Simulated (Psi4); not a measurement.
**Si5H12 (SMILES [SiH3][Si]([SiH3])([SiH3])[SiH3]) at TPSSh/6-31G(d) (spherical functions)**

Aim: the vertical ionisation energy of Si5H12 at TPSSh/6-31G* (spherical functions), from 2 runs. 

The results are computed with Psi4 1.11.

2 further runs of the same task are left out: 2 that didn't finish.

**1. Starting point**

Si5H12 has 17 atoms, charge 0, and is taken as a singlet. As SMILES, `[SiH3][Si]([SiH3])([SiH3])[SiH3]`. The coordinates come from a PBE0-D4/def2-TZVP relaxation.

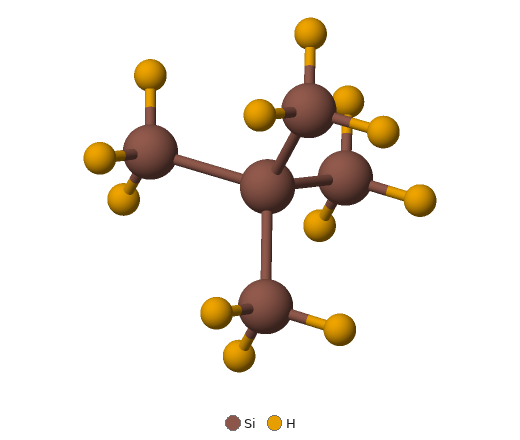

The structure, seen from a chosen angle (silicon brown, hydrogen amber).

**2. Energy and gradient at TPSSh/6-31G(d) (spherical functions)**

run.py reads:

```python
import psi4

psi4.set_memory(1600000000)
psi4.set_num_threads(1)
psi4.set_output_file('output.dat', False)

mol = psi4.geometry("""
0 1
Si    -0.373100     1.166600    -1.986100
Si    -0.001900    -0.001100     0.002500
Si     2.215500     0.293800     0.674300
Si    -0.416100    -2.274200    -0.339800
Si    -1.431100     0.812800     1.661200
H     -0.119200     2.618800    -1.784800
H      0.535400     0.667300    -3.053500
H     -1.780200     0.986300    -2.434900
H      2.471100    -0.440400     1.942900
H      2.498300     1.738000     0.893800
H      3.142700    -0.220400    -0.369500
H     -0.165900    -3.037900     0.912300
H      0.474100    -2.804800    -1.407600
H     -1.830700    -2.482700    -0.751100
H     -2.850200     0.623200     1.256500
H     -1.199600     0.090200     2.941100
H     -1.188300     2.264000     1.882700
symmetry c1
""")

psi4.set_options({
    'basis': '6-31G*',
    'puream': True,
    'e_convergence': 1e-09,
    'd_convergence': 1e-08,
    'scf_type': 'pk',
    'dft_radial_points': 99,
    'dft_spherical_points': 590,
})

result, w = psi4.gradient("tpssh", return_wfn=True)
psi4.oeprop(w, "DIPOLE", "WIBERG_LOWDIN_INDICES", "MULLIKEN_CHARGES")
print('gradient / Eh bohr^-1')
print(result.np.round(6))
print(f'energy = {w.energy():.10f} Eh')
```

Run with:

```bash
$ python run.py
```

output.dat:

```text
[...]
  Running in c1 symmetry.
[...]
  Nuclear repulsion =  497.685304239459981
[...]
  Multiplicity = 1
[...]
  Nalpha       = 41
  Nbeta        = 41
[...]
    Number of basis functions: 114
[...]
   @RKS iter   1: -1454.58454953800060   -6.66829e-01   2.95259e-03 DIIS/ADIIS
[...]
   @RKS iter   9: -1454.68963743268614   -2.81943e-11   1.87389e-09 DIIS
[...]
    Orbital Energies [Eh]
    ---------------------
    Doubly Occupied:
       1A    -65.979541     2A    -65.979534     3A    -65.979521
       4A    -65.979490     5A    -65.971041     6A     -5.216952
       7A     -5.216943     8A     -5.216928     9A     -5.216900
      10A     -5.208203    11A     -3.563915    12A     -3.563909
      13A     -3.563896    14A     -3.563871    15A     -3.563481
      16A     -3.563480    17A     -3.563474    18A     -3.563473
      19A     -3.563462    20A     -3.563461    21A     -3.563437
      22A     -3.563436    23A     -3.554937    24A     -3.554936
      25A     -3.554936    26A     -0.577908    27A     -0.523332
      28A     -0.523293    29A     -0.523284    30A     -0.430609
      31A     -0.356210    32A     -0.356186    33A     -0.356180
      34A     -0.346601    35A     -0.346577    36A     -0.339357
[...]
  @RKS Final Energy: -1454.68963743268614
   => Energetics <=
    Nuclear Repulsion Energy =            497.6853042394599811
    One-Electron Energy =               -3006.4058609177409380
    Two-Electron Energy =                1152.6336667277955712
    DFT Exchange-Correlation Energy =     -98.6027474822009253
    Empirical Dispersion Energy =           0.0000000000000000
    VV10 Nonlocal Energy =                  0.0000000000000000
    Total Energy =                      -1454.6896374326861405
[...]
  -Total Gradient:
     Atom            X                  Y                   Z
    ------   -----------------  -----------------  -----------------
       1        0.000434920375    -0.001403301266     0.002414766080
       2       -0.000004393734     0.000001334672    -0.000010935539
       3       -0.002660793673    -0.000398217109    -0.000811273746
       4        0.000502042498     0.002724367025     0.000455806054
       5        0.001697837438    -0.000978503944    -0.002001915725
       6        0.000290131037     0.000760499729     0.000681597597
       7        0.000783578321    -0.000679295469    -0.000271291868
       8       -0.000933564628    -0.000445084328     0.000194633379
       9       -0.000408469256    -0.000613679211     0.000747400879
      10       -0.000408073817     0.000986999724    -0.000024554234
      11        0.000068860905    -0.000448406062    -0.000932508083
      12        0.000303870202     0.000051915687     0.000981788664
[...]
 Multipole Moments:
 ------------------------------------------------------------------------------------
     Multipole            Electronic (a.u.)      Nuclear  (a.u.)        Total (a.u.)
 ------------------------------------------------------------------------------------
 L = 1.  Multiply by 2.5417464519 to convert [e a0] to [Debye]
 Dipole X            :         -0.0035771            0.0030865           -0.0004907
 Dipole Y            :         -0.0067707            0.0057247           -0.0010460
 Dipole Z            :          0.0012626           -0.0009828            0.0002797
 Magnitude           :                                                    0.0011888
[...]
  Mulliken Charges: (a.u.)
   Center  Symbol    Alpha    Beta     Spin     Total
       1    SI     6.86442  6.86442  0.00000  0.27116
       2    SI     7.17481  7.17481  0.00000 -0.34962
       3    SI     6.86445  6.86445  0.00000  0.27111
       4    SI     6.86437  6.86437  0.00000  0.27126
       5    SI     6.86440  6.86440  0.00000  0.27120
       6     H     0.53061  0.53061  0.00000 -0.06122
       7     H     0.53062  0.53062  0.00000 -0.06124
       8     H     0.53067  0.53067  0.00000 -0.06133
       9     H     0.53059  0.53059  0.00000 -0.06119
      10     H     0.53066  0.53066  0.00000 -0.06132
      11     H     0.53064  0.53064  0.00000 -0.06128
[...]
```

The script printed:

```text
gradient / Eh bohr^-1
[[ 4.350e-04 -1.403e-03  2.415e-03]
 [-4.000e-06  1.000e-06 -1.100e-05]
 [-2.661e-03 -3.980e-04 -8.110e-04]
 [ 5.020e-04  2.724e-03  4.560e-04]
 [ 1.698e-03 -9.790e-04 -2.002e-03]
 [ 2.900e-04  7.600e-04  6.820e-04]
 [ 7.840e-04 -6.790e-04 -2.710e-04]
 [-9.340e-04 -4.450e-04  1.950e-04]
 [-4.080e-04 -6.140e-04  7.470e-04]
 [-4.080e-04  9.870e-04 -2.500e-05]
 [ 6.900e-05 -4.480e-04 -9.330e-04]
 [ 3.040e-04  5.200e-05  9.820e-04]
 [ 7.820e-04  1.890e-04 -7.280e-04]
 [-9.230e-04  4.760e-04 -2.020e-04]
 [-6.330e-04 -3.590e-04 -7.340e-04]
 [ 5.560e-04 -7.350e-04  5.120e-04]
 [ 5.530e-04  8.700e-04 -2.720e-04]]
energy = -1454.6896374327 Eh
```

Wall time 4.4 min (1 thread of AMD EPYC, shared host); peak memory 0.73 GiB.

**3. The doublet cation at the same level**

job.inp reads:

```
memory 1600 MB

molecule molecule1 {
  1 2
  Si    -0.373100     1.166600    -1.986100
  Si    -0.001900    -0.001100     0.002500
  Si     2.215500     0.293800     0.674300
  Si    -0.416100    -2.274200    -0.339800
  Si    -1.431100     0.812800     1.661200
  H     -0.119200     2.618800    -1.784800
  H      0.535400     0.667300    -3.053500
  H     -1.780200     0.986300    -2.434900
  H      2.471100    -0.440400     1.942900
  H      2.498300     1.738000     0.893800
  H      3.142700    -0.220400    -0.369500
  H     -0.165900    -3.037900     0.912300
  H      0.474100    -2.804800    -1.407600
  H     -1.830700    -2.482700    -0.751100
  H     -2.850200     0.623200     1.256500
  H     -1.199600     0.090200     2.941100
  H     -1.188300     2.264000     1.882700
  symmetry c1
  no_reorient
  no_com
}

set basis 6-31G*
set reference uks
set puream true
set e_convergence 1e-09
set d_convergence 1e-08
set scf_type pk
set dft_radial_points 99
set dft_spherical_points 590
set maxiter 100

result, w = gradient("tpssh", return_wfn=True)
print_variables()
```

Run with:

```bash
$ psi4 job.inp job.out -n 1
```

job.out:

```text
[...]
  Running in c1 symmetry.
[...]
  Nuclear repulsion =  497.685304239460038
[...]
  Multiplicity = 2
[...]
  Nalpha       = 41
  Nbeta        = 40
[...]
    Number of basis functions: 114
[...]
   @UKS iter   1: -1454.29543571657177   -3.77715e-01   1.99628e-03 ADIIS/DIIS
[...]
   @UKS iter  19: -1454.34133234804540   -8.64020e-12   5.73386e-09 DIIS
[...]
   @S^2 Observed:                7.547588219E-01
[...]
    Orbital Energies [Eh]
    ---------------------
    Alpha Occupied:
       1A    -66.176515     2A    -66.151709     3A    -66.151652
       4A    -66.151621     5A    -66.151556     6A     -5.414191
       7A     -5.389776     8A     -5.389716     9A     -5.389686
      10A     -5.389620    11A     -3.765730    12A     -3.758945
      13A     -3.758945    14A     -3.738981    15A     -3.738914
      16A     -3.738881    17A     -3.738811    18A     -3.735197
      19A     -3.735186    20A     -3.735137    21A     -3.735128
      22A     -3.735113    23A     -3.735100    24A     -3.735048
      25A     -3.735039    26A     -0.767474    27A     -0.694329
      28A     -0.692242    29A     -0.692214    30A     -0.608902
      31A     -0.522532    32A     -0.522472    33A     -0.519772
      34A     -0.510272    35A     -0.505223    36A     -0.502848
[...]
  @UKS Final Energy: -1454.34133234804540
   => Energetics <=
    Nuclear Repulsion Energy =            497.6853042394600379
    One-Electron Energy =               -2992.0595857670241458
    Two-Electron Energy =                1138.3563505803840599
    DFT Exchange-Correlation Energy =     -98.3234014008654214
    Empirical Dispersion Energy =           0.0000000000000000
    VV10 Nonlocal Energy =                  0.0000000000000000
    Total Energy =                      -1454.3413323480453982
[...]
 Multipole Moments:
 ------------------------------------------------------------------------------------
     Multipole            Electronic (a.u.)      Nuclear  (a.u.)        Total (a.u.)
 ------------------------------------------------------------------------------------
 L = 1.  Multiply by 2.5417464519 to convert [e a0] to [Debye]
 Dipole X            :          0.1983929           -0.2008779           -0.0024850
 Dipole Y            :          0.0509378           -0.0525344           -0.0015966
 Dipole Z            :         -0.3677191            0.3728430            0.0051239
 Magnitude           :                                                    0.0059142
[...]
  -Total Gradient:
     Atom            X                  Y                   Z
    ------   -----------------  -----------------  -----------------
       1        0.019501982324    -0.010471261741     0.025953566032
       2        0.000117734051     0.000000253643     0.000122471462
       3       -0.026411717326     0.005005429619    -0.021196917364
       4       -0.005703672038     0.030031568827     0.015225847453
       5        0.012285333164    -0.024637343357    -0.020239805593
       6       -0.001191534521     0.003133559161    -0.007319695682
       7       -0.001755426558     0.004782021611    -0.006307870525
       8       -0.003273600232     0.000414016624    -0.002320216946
       9        0.002066421828    -0.001374092624     0.003179076388
      10        0.007849446077     0.000059008220     0.001956122307
      11        0.007296468360     0.001717868761     0.003029917126
      12       -0.001927180199    -0.007526838750    -0.001991787891
[...]
```

Wall time 13 min (1 thread of AMD EPYC, shared host); peak memory 0.73 GiB.

**4. What came out**

At TPSSh/6-31G* (spherical functions):

| quantity | value |
| --- | --- |
| singlet Si5H12: total energy | -1454.68964 Eh |
| singlet Si5H12: dipole moment | 0.00 D |
| singlet Si5H12: HOMO energy | -7.48 eV |
| singlet Si5H12: LUMO energy | -0.30 eV |
| singlet Si5H12: HOMO–LUMO gap | 7.19 eV |
| singlet Si5H12: largest force on an atom | 0.145 eV/Å |
| doublet cation: total energy | -1454.34133 Eh |
| doublet cation: HOMO energy (highest over α and β) | -12.16 eV |
| doublet cation: LUMO energy (lowest over α and β) | -11.46 eV |
| doublet cation: ⟨S²⟩ | 0.755 |
| doublet cation: largest force on an atom | 1.760 eV/Å |
| vertical ionisation energy (to the doublet cation) | 9.478 eV |

What this shows: The vertical ionisation energy comes to 9.48 eV (914 kJ/mol). The negative HOMO energy of the first species, 7.48 eV, lies 2.00 eV below that difference. Mulliken charges (singlet Si5H12) run from -0.35 on Si2 to +0.27 on Si4.
